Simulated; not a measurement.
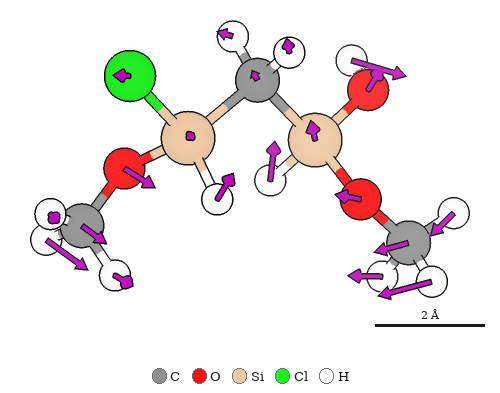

A relaxation of C$_{3}$H$_{11}$ClO$_{3}$Si$_{2}$ (coarse preliminary run). The starting structure is drawn; purple arrows show the displacements, at their true length. The two geometries are superimposed by the best rigid fit.

Style: ball-and-stick. Shown at a tilt.

The start comes from a force field.

The calculation used RKS PBE-D4/def2-SVP. Set-up: force threshold 0.03 eV/Å; at most 200 steps.

**Atoms of which element are displaced furthest, and by how much?**

Hydrogen: up to 1.09 Å, against 0.71 Å for oxygen.

**What did the optimiser do to the structure, and how much energy did it gain?**

The energy falls by 89.9 kJ/mol in 22 accepted moves (24 points after the start). Largest force component: 5 eV/Å at the start, 0.022 eV/Å at the end. The line search rejected the trial steps at points 14, 17 of the run, counted from 0. The atom that moves furthest after the best rigid fit is an H atom (1.09 Å). Largest moves by element: H 1.09 Å, O 0.71 Å, C 0.68 Å, Si 0.45 Å, Cl 0.38 Å. Some distances before and after: H–O 0.890 → 0.972 Å, C–H 1.058 → 1.116 Å, O–Si 1.632 → 1.683 Å, Cl–Si 2.060 → 2.101 Å. Bond angles that change, for instance: O–Si–C 113.9° → 103.3°, C–O–Si 115.7° → 124.7°, Si–O–C 116.3° → 124.3°. Among other motions, groups turn about O–Si by about 85°, C–Si by about 30°, C–Si by about 20°.

The run behind this (20 atoms in its input) took 40 s on one NVIDIA H100 GPU, with 4 threads (processor not recorded). The GPU was shared, and the program was a development build.
